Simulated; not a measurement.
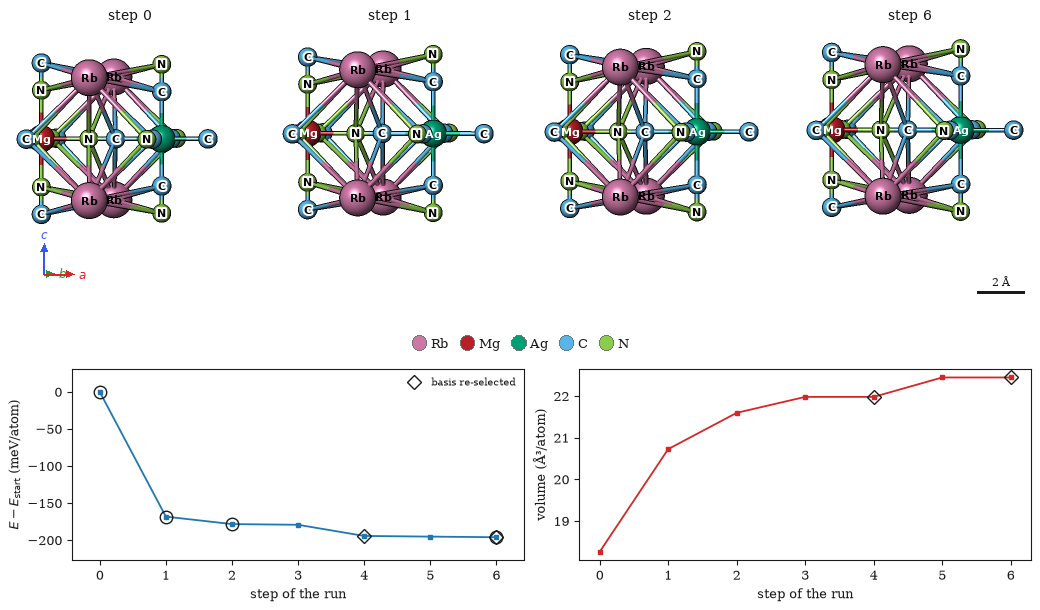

Frames of a relaxation of crystalline Rb$_{2}$MgAgC$_{6}$N$_{6}$ (a generated structure, set up in Fm-3m) (coarse preliminary run), marked on the history of the run. Style: ball-and-stick. Shown: the atoms within 5.0 Å of the atom that moves most (axes of the conventional cell (4 times the calculation's cell)), from a free direction. Lengths and directions refer to the drawn axes.

Method: DFT PBE, scalar-relativistic, plane waves, PAW.

The input:
```yaml
crystal:
  lattice:
    - [0.0, 5.267, 5.267]
    - [5.267, 0.0, 5.267]
    - [5.267, 5.267, 0.0]
  atoms:
    - { symbol: Rb, position: [0.25, 0.25, 0.25] }
    - { symbol: Rb, position: [0.75, 0.75, 0.75] }
    - { symbol: Mg, position: [0.5, 0.5, 0.5] }
    - { symbol: Ag, position: [0.0, 0.0, 0.0], spin: 1.0 }
    - { symbol: C, position: [0.80805012, 0.19194988, 0.19194988] }
    - { symbol: C, position: [0.19194988, 0.80805012, 0.19194988] }
    - { symbol: C, position: [0.19194988, 0.19194988, 0.80805012] }
    - { symbol: C, position: [0.19194988, 0.80805012, 0.80805012] }
    - { symbol: C, position: [0.80805012, 0.19194988, 0.80805012] }
    - { symbol: C, position: [0.80805012, 0.80805012, 0.19194988] }
    - { symbol: "N", position: [0.6969812, 0.3030188, 0.3030188] }
    - { symbol: "N", position: [0.3030188, 0.6969812, 0.3030188] }
    - { symbol: "N", position: [0.3030188, 0.3030188, 0.6969812] }
    - { symbol: "N", position: [0.3030188, 0.6969812, 0.6969812] }
    - { symbol: "N", position: [0.6969812, 0.3030188, 0.6969812] }
    - { symbol: "N", position: [0.6969812, 0.6969812, 0.3030188] }
basis:
  ecutwfc: 420
kpoints:
  mp_grid: { grid: [4, 4, 4] }
hamiltonian:
  xc: pbe
scf:
  occupations: { method: gaussian, width: 0.1 }
  lower_state_search: "off"
output:
  forces: true
  stress: true
  eigenvalues: true
  populations: true
magnetization:
  spin_polarized: true
relax:
  adjacent_minimum: "off"
  f_tol: 0.04
  max_steps: 70
  cell: { stress_tol: 0.4 }
```

Command:
```bash
dft run input.yaml --threads 1 --pin off --max-ram 2560MiB --backend cpu --events-out ev --progress --plain --runs-dir out
```

Describe the path.

Answer. The largest moves relative to the cell, 0.16 Å, are those of C5, C6, C7, C8, C9 and C10. C8 goes along −a. Largest moves by element: C 0.16 Å, N 0.07 Å. Rb and Mg and Ag stay in place. The drawn cell changes as follows: a = b = c 10.534 → 11.284 Å (+7.1 %); the volume changes by +22.9 %. Among the contacts that change: Ag4–C10 2.022 → 2.322 Å, Rb1–N12 3.766 → 4.046 Å, Rb1–C10 3.774 → 4.021 Å, Mg3–N12 2.075 → 2.150 Å. The space group stays Fm-3m (No. 225). The energy falls by 196 meV per atom in 4 accepted moves (6 points after the start). Largest force component: 3.6 eV/Å at the start, 0.0075 eV/Å at the end. The pressure goes from 11.34 to 0.22 GPa. The SCF was repeated twice at an unchanged geometry on a basis and grid sized afresh for the cell, which shifted the energy by 15.0 meV per atom at most. The run took 7.2 min on 1 thread of Intel(R) Xeon(R) Processor @ 2.50GHz (Skylake/Cascade Lake) (shared host), peak memory 0.86 GiB. Energy changes below include the shifts from bases selected anew. From step 0 to 1: C atoms move most (0.11 Å), volume +13.5 %, energy −168 meV per atom. From step 1 to 2: C atoms move most (0.02 Å), volume +4.2 %, energy −10.1 meV per atom. From step 2 to 6: C atoms move most (0.02 Å), volume +3.9 %, energy −17.7 meV per atom.

```tsv
step	E − E(0), meV/atom	largest force component, eV/Å	pressure, GPa	volume, Å³/atom	note
0	0.00	3.6061	11.34	18.264	
1	-168.07	0.6034	2.53	20.730	
2	-178.14	0.1545	0.80	21.601	
3	-179.06	0.0267	0.07	21.983	
4	-194.11	0.0395	0.92	21.983	same geometry, new basis
5	-195.01	0.0065	0.21	22.450	
6	-195.85	0.0075	0.22	22.450	same geometry, new basis
```
